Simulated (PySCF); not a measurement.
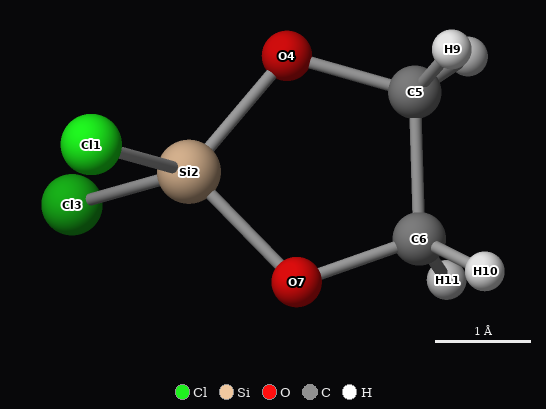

Figure 1. The structure as given in the input (ball-and-stick view, seen at a tilt; atoms are numbered from 1 in the order of the input). Bond lengths as drawn: Cl–Si 1.99 Å, C–C 1.55 Å, C–H 1.09 Å, C–O 1.41 Å and O–Si 1.64 Å.

Geometry relaxation, with input and output: C2H4Cl2O2Si

System: C2H4Cl2O2Si, SMILES Cl[Si]1(Cl)OCCO1.
Method: PBE0-D3(BJ)/def2-SVP geometry optimisation, gas phase (PySCF 2.14.0).

Output
```
step   0  E = -1437.91465452  max force = 0.013858
step   1  E = -1437.91773247  max force = 0.007868
step   2  E = -1437.91796210  max force = 0.004312
step   3  E = -1437.91809422  max force = 0.001220
step   4  E = -1437.91814626  max force = 0.002350
step   5  E = -1437.91826463  max force = 0.003373
step   6  E = -1437.91828883  max force = 0.001562
step   7  E = -1437.91829724  max force = 0.000442
optimisation converged
```

Trajectory as extended XYZ (Å, eV, eV/Å), 8 frames, from step=0 to step=7
```
11
Properties=species:S:1:pos:R:3:forces:R:3 step=0 energy=-39127.65073
Cl    2.3939    1.4732   -1.2757    0.5589   0.5977  -0.4858
Si    1.4702    0.1296   -0.1265   -0.6898  -0.0645   0.0566
Cl    2.7937   -1.0143    0.8321    0.7126  -0.4822   0.3863
O     0.4062    0.7933    0.9237    0.0740   0.4180   0.6853
C    -0.9273    0.4954    0.5900    0.1862  -0.0445  -0.2501
C    -0.9127   -0.6575   -0.4391    0.2122   0.0796   0.2124
O     0.3781   -0.7251   -0.9938    0.0255  -0.4027  -0.6908
H    -1.4568    0.2164    1.5022   -0.2892  -0.0448   0.2064
H    -1.3835    1.3932    0.1637   -0.2656   0.2432  -0.0688
H    -1.6263   -0.4874   -1.2466   -0.3236  -0.0117  -0.1578
H    -1.1300   -1.6141    0.0440   -0.2012  -0.2882   0.1062
11
Properties=species:S:1:pos:R:3:forces:R:3 step=1 energy=-39127.73448
Cl    5.2116    2.4004   -1.5524   -0.1885  -0.1956   0.1709
Si    4.1890    1.0334   -0.4158    0.4046   0.0475  -0.0506
Cl    5.5878   -0.1244    0.5356   -0.2296   0.1387  -0.1156
O     3.1243    1.7010    0.6550   -0.0306   0.0249   0.0685
C     1.7914    1.4254    0.2515   -0.0316  -0.0283   0.0067
C     1.8240    0.2195   -0.7136   -0.0435   0.0201   0.0042
O     3.1050    0.1801   -1.3232   -0.0250  -0.0228  -0.0686
H     1.1826    1.2070    1.1438    0.0281   0.0113  -0.0420
H     1.3655    2.3182   -0.2383    0.0385   0.0023  -0.0240
H     1.0545    0.3129   -1.4969    0.0367  -0.0046   0.0345
H     1.6454   -0.7277   -0.1755    0.0411   0.0064   0.0160
11
Properties=species:S:1:pos:R:3:forces:R:3 step=2 energy=-39127.74073
Cl    5.2046    2.3990   -1.5399   -0.0834  -0.0794   0.0699
Si    4.1883    1.0323   -0.4140    0.2218   0.0269  -0.0252
Cl    5.5709   -0.1317    0.5353   -0.1000   0.0494  -0.0404
O     3.1237    1.7005    0.6577   -0.0032   0.0037   0.0428
C     1.7931    1.4279    0.2471   -0.0186  -0.0141  -0.0068
C     1.8270    0.2193   -0.7127   -0.0250   0.0078   0.0141
O     3.1054    0.1821   -1.3269   -0.0056   0.0026  -0.0482
H     1.1814    1.2143    1.1366   -0.0186   0.0087  -0.0127
H     1.3744    2.3203   -0.2494    0.0211   0.0043  -0.0206
H     1.0571    0.3080   -1.4940   -0.0117  -0.0115   0.0115
H     1.6554   -0.7261   -0.1696    0.0232   0.0015   0.0156
11
Properties=species:S:1:pos:R:3:forces:R:3 step=3 energy=-39127.74433
Cl    5.2031    2.3997   -1.5179    0.0359   0.0387  -0.0335
Si    4.1909    1.0301   -0.4098   -0.0627  -0.0058   0.0088
Cl    5.5481   -0.1497    0.5377    0.0403  -0.0372   0.0347
O     3.1229    1.6972    0.6619   -0.0079  -0.0124   0.0214
C     1.7939    1.4331    0.2383    0.0117  -0.0107  -0.0094
C     1.8305    0.2190   -0.7113    0.0114   0.0107   0.0087
O     3.1068    0.1887   -1.3323   -0.0159   0.0156  -0.0266
H     1.1704    1.2296    1.1216   -0.0266   0.0163  -0.0011
H     1.3886    2.3243   -0.2715    0.0170   0.0075  -0.0100
H     1.0556    0.2967   -1.4884   -0.0201  -0.0202   0.0009
H     1.6704   -0.7228   -0.1582    0.0170  -0.0024   0.0062
11
Properties=species:S:1:pos:R:3:forces:R:3 step=4 energy=-39127.74574
Cl    5.2083    2.4000   -1.5021    0.0579   0.0544  -0.0493
Si    4.1906    1.0276   -0.4055   -0.1209  -0.0127   0.0157
Cl    5.5353   -0.1644    0.5420    0.0642  -0.0470   0.0447
O     3.1205    1.6937    0.6659    0.0094  -0.0204   0.0104
C     1.7934    1.4374    0.2316    0.0034  -0.0142  -0.0077
C     1.8321    0.2190   -0.7110    0.0046   0.0139   0.0066
O     3.1063    0.1941   -1.3364    0.0004   0.0249  -0.0170
H     1.1600    1.2436    1.1100   -0.0244   0.0137  -0.0041
H     1.4000    2.3287   -0.2875    0.0123   0.0051  -0.0108
H     1.0537    0.2868   -1.4854   -0.0185  -0.0167   0.0037
H     1.6809   -0.7207   -0.1515    0.0116  -0.0009   0.0077
11
Properties=species:S:1:pos:R:3:forces:R:3 step=5 energy=-39127.74896
Cl    5.2378    2.3960   -1.4403    0.0693   0.0463  -0.0514
Si    4.1879    1.0159   -0.3866   -0.1735  -0.0169   0.0211
Cl    5.4911   -0.2207    0.5619    0.0733  -0.0323   0.0392
O     3.1091    1.6776    0.6824    0.0427  -0.0230  -0.0113
C     1.7906    1.4542    0.2042   -0.0256  -0.0163   0.0053
C     1.8366    0.2207   -0.7102   -0.0234   0.0174  -0.0062
O     3.1040    0.2164   -1.3514    0.0388   0.0205   0.0082
H     1.1163    1.2992    1.0600   -0.0035   0.0053  -0.0029
H     1.4457    2.3445   -0.3507    0.0039   0.0002  -0.0075
H     1.0449    0.2508   -1.4738   -0.0023  -0.0027   0.0009
H     1.7171   -0.7088   -0.1254    0.0002   0.0015   0.0046
11
Properties=species:S:1:pos:R:3:forces:R:3 step=6 energy=-39127.74962
Cl    5.2443    2.3908   -1.4386    0.0313   0.0136  -0.0227
Si    4.1867    1.0134   -0.3834   -0.0803  -0.0089   0.0107
Cl    5.4931   -0.2215    0.5683    0.0299  -0.0073   0.0170
O     3.1077    1.6754    0.6843    0.0281  -0.0200  -0.0047
C     1.7894    1.4554    0.2023   -0.0200   0.0000  -0.0061
C     1.8352    0.2218   -0.7115   -0.0164   0.0029   0.0028
O     3.1041    0.2158   -1.3505    0.0241   0.0148   0.0082
H     1.1115    1.3042    1.0559    0.0023   0.0017  -0.0038
H     1.4501    2.3464   -0.3550    0.0002   0.0000  -0.0047
H     1.0443    0.2509   -1.4761    0.0030   0.0023   0.0018
H     1.7148   -0.7069   -0.1255   -0.0022   0.0010   0.0016
11
Properties=species:S:1:pos:R:3:forces:R:3 step=7 energy=-39127.74985
Cl    5.2546    2.3783   -1.4359   -0.0079  -0.0154   0.0049
Si    4.1857    1.0078   -0.3775    0.0227  -0.0011  -0.0021
Cl    5.4938   -0.2238    0.5812   -0.0143   0.0127  -0.0029
O     3.1059    1.6718    0.6868   -0.0013  -0.0042   0.0042
C     1.7884    1.4591    0.1977   -0.0028   0.0094  -0.0066
C     1.8328    0.2239   -0.7130   -0.0004  -0.0054   0.0019
O     3.1047    0.2130   -1.3474   -0.0010  -0.0026   0.0054
H     1.1045    1.3141    1.0475    0.0036   0.0018   0.0006
H     1.4581    2.3510   -0.3639    0.0002  -0.0007  -0.0014
H     1.0447    0.2536   -1.4802    0.0038   0.0032  -0.0025
H     1.7080   -0.7030   -0.1252   -0.0026   0.0021  -0.0015
```

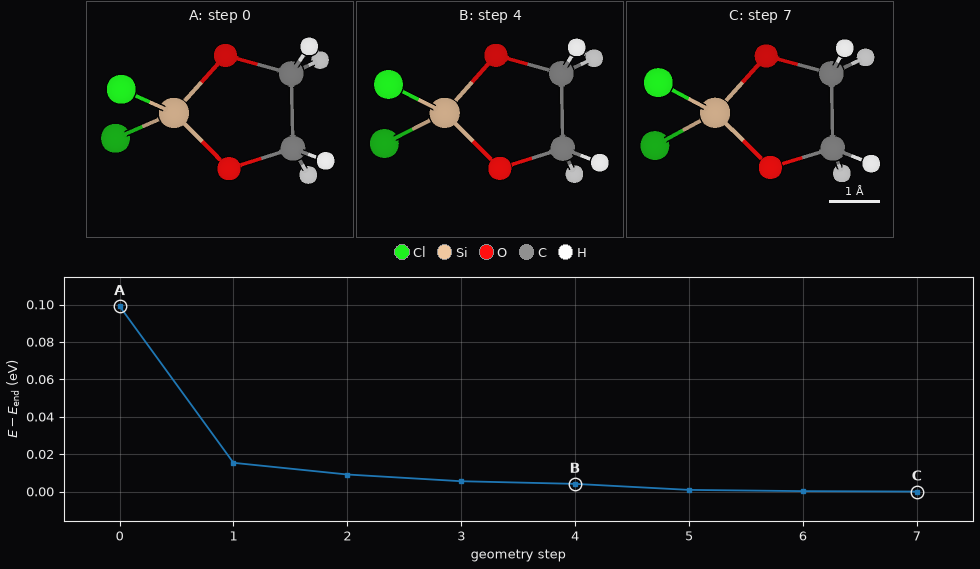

Figure 2. Frames of the relaxation (ball-and-stick view, seen at a tilt) above the curves, on which the letters mark them (steps are counted from 0).

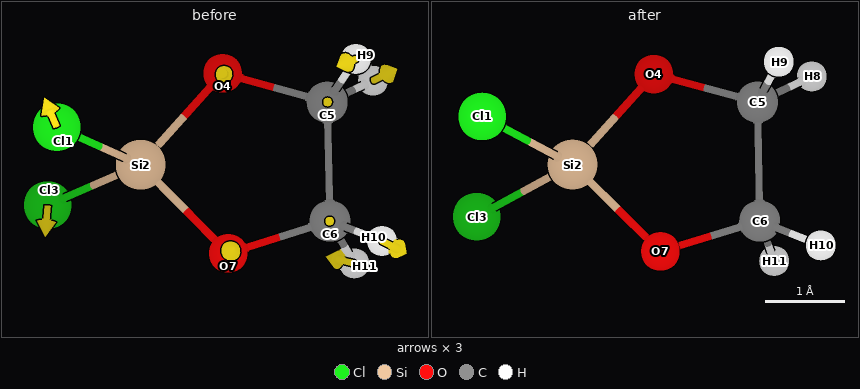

Figure 3. Before (left) and after (right) the relaxation, at one scale (ball-and-stick view, seen at a tilt). The yellow arrows give the displacements, magnified 3 times. After 7 geometry steps the energy has fallen by 0.099 eV. The largest force component goes from 0.71 to 0.023 eV/Å. H10 moves most after the best rigid fit: 0.20 Å. Largest moves by element: H 0.20 Å, Cl 0.16 Å, O 0.14 Å, C 0.04 Å, Si 0.02 Å. Among the contacts that change: Si2–Cl3 1.995 → 2.036 Å, Cl1–Si2 1.995 → 2.035 Å, Si2–O4 1.636 → 1.655 Å, C6–O7 1.407 → 1.421 Å. Among the angles that change: Si2–O4–C5 112.2° → 108.9°, Cl1–Si2–Cl3 110.8° → 108.3°. (Atoms are counted from 1 in the order of the input.)

The run was set up as follows.

Input
```
{"job": {"kind": "geom", "xc": "PBE0", "basis": "def2-SVP", "d3": "d3bj", "grid": 1, "maxiter": 40}, "charge": 0, "multiplicity": 1}
Cl     2.393909     1.473166    -1.275717
Si     1.470173     0.129638    -0.126505
Cl     2.793672    -1.014275     0.832118
O      0.406211     0.793290     0.923713
C     -0.927279     0.495440     0.590031
C     -0.912655    -0.657491    -0.439121
O      0.378102    -0.725124    -0.993811
H     -1.456833     0.216385     1.502176
H     -1.383533     1.393190     0.163722
H     -1.626324    -0.487402    -1.246549
H     -1.130020    -1.614147     0.043979
```

The first line tells a small driver script what to run in PySCF; the rest is the geometry in Å.

Launched with:
```bash
OMP_NUM_THREADS=1 python <driver script> task.json out
```

Key numbers

| quantity | value |
| --- | --- |
| outcome | converged |
| total energy | −1437.918297 hartree |
| dipole moment | 2.64 D |
| point group | C2 |
| hardware | 1 CPU thread, shared host |
| wall time | 80 s |
| peak memory | 0.56 GiB |

Hardware: one thread of Intel Xeon Platinum 8259CL. The machine was shared with other jobs.
